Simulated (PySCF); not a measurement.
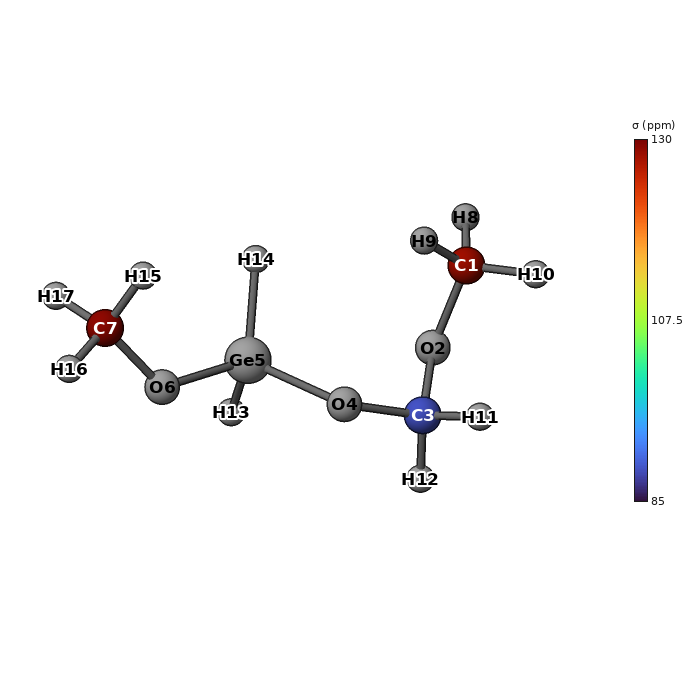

Atoms are coloured by their isotropic NMR shieldings (C only, the others grey). Geometry: an image of a reaction path computed with GFN2-xTB, not a minimum. Level of theory: GIAO PBE0/pcSseg-1 NMR shielding, non-relativistic, gas phase (PySCF 2.14.0).

Give the isotropic NMR shieldings of the C atoms atom by atom.

```
atom  σ (ppm)
  C1    128.1
  C3     88.9
  C7    129.0
```

The PBE0/pcSseg-1 NMR shielding run behind this (17 atoms in its input) took 20 s of wall time on one thread of AMD EPYC 9R14, with a peak memory of 0.97 GiB. The host was shared with other jobs.
